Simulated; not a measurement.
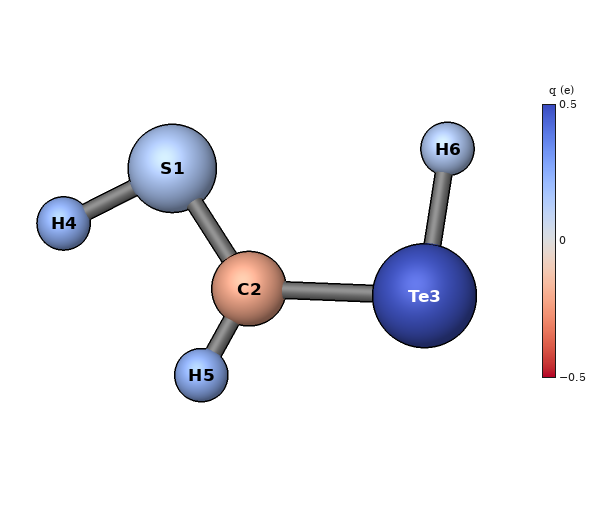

Atoms are coloured by their Mulliken charges. The species has charge +1 and is a spin singlet. The geometry was computed by an optimisation with PBE0-D4/def2-TZVP. No frequency run is at hand to confirm it as a minimum. Level of theory: RKS PBE0-D4/def2-TZVP, core potentials on Te.

Question: Which atom carries the highest charge (most positive or least negative)?

Answer: Te3 (0.48 e).

Question: And the lowest?

Answer: C2 (−0.20 e).

Give the Mulliken charges atom by atom.

```json
{"atom": "S1", "value (e)": "0.15"}
{"atom": "C2", "value (e)": "−0.20"}
{"atom": "Te3", "value (e)": "0.48"}
{"atom": "H4", "value (e)": "0.22"}
{"atom": "H5", "value (e)": "0.22"}
{"atom": "H6", "value (e)": "0.13"}
```

Mulliken values depend strongly on the basis set and can even reverse the polarity of a bond.

Timing: the PBE0-D4/def2-TZVP run behind this (6 atoms in its input) took 21 s of wall time on 2 threads of Arm Neoverse V1. The host was shared, so the time is rough. The program was a development build.
